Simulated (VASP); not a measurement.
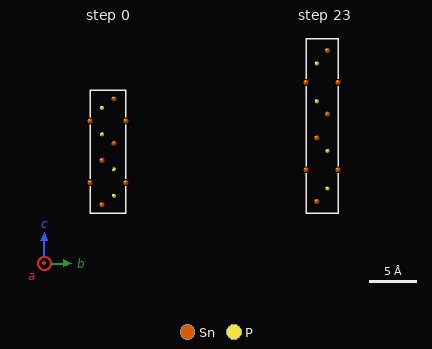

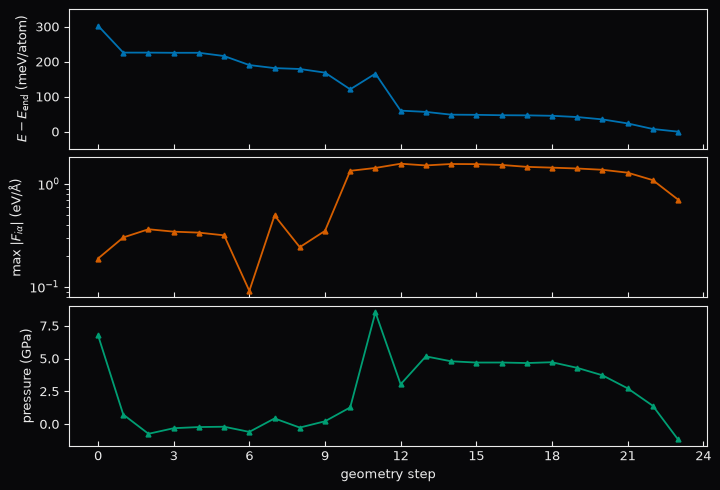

First and last geometry of a relaxation of solid Sn3P2 (a generated structure, set up in P6_3/mmc), with the history of the run. A ball-and-stick model of the cell of the calculation, seen along the a axis.

The run lets cell and atoms move.

Method: VASP, Kohn-Sham DFT of a periodic cell, PBE, VASP PAW PBE potentials, recommended.

Input file:
```
SYSTEM = Sn3P2
  PREC = Normal
  ENCUT = 520
  EDIFF = 1E-4
  ISMEAR = 0
  SIGMA = 0.15
  LREAL = Auto
  LASPH = .True.
  NELM = 60
  ALGO = Fast
  ISIF = 3
  LWAVE = .False.
  LCHARG = .False.
  GGA = PE
  IBRION = 2
  NSW = 24
  EDIFFG = -0.08
```

Run as
```bash
cat potpaw_PBE.64/Sn_d/POTCAR potpaw_PBE.64/P/POTCAR > POTCAR
mpirun -np 1 vasp_std > vasp.out
```

Q: Did the run converge, and what did it change?

A: The relaxation stopped without meeting its thresholds, so the last structure isn't shown to be converged. The largest moves relative to the cell, 0.035 Å, are those of Sn atoms. By element the largest moves are Sn 0.035 Å, P 0.022 Å. Cell: a = b 4.429 → 3.971 Å (−10.3 %), c 13.245 → 18.789 Å (+41.8 %). Volume +14.0 %. Among the contacts that change: P–P 2.835 → 4.064 Å, P–Sn 2.821 → 3.946 Å, P–Sn 2.924 → 3.064 Å, P–Sn 2.734 → 2.678 Å. Near contacts open, among them: P–Sn (2.82 → 3.95 Å). Bond angles that change, for instance: P–Sn–P 58.0° → 83.1°, P–Sn–P 98.5° → 80.8°, Sn–P–Sn 98.5° → 80.8°. The space group stays P6_3/mmc (No. 194). After 23 geometry steps the energy has fallen by 303 meV per atom. Largest force component: 0.19 eV/Å at the start, 0.7 eV/Å at the end. The pressure goes from 6.78 to −1.18 GPa. The volume changes by over a tenth within one run on a fixed set of plane waves, so the end point should be relaxed again from the new cell. It ran on 1 thread of Intel(R) Xeon(R) 6975P-C (Granite Rapids), on a shared host.

The PBE cell relaxation behind this (10 atoms in its input) lasted 8.8 min of wall time on one MPI rank of Intel Xeon 6975P-C (Granite Rapids). The machine was shared with other jobs.
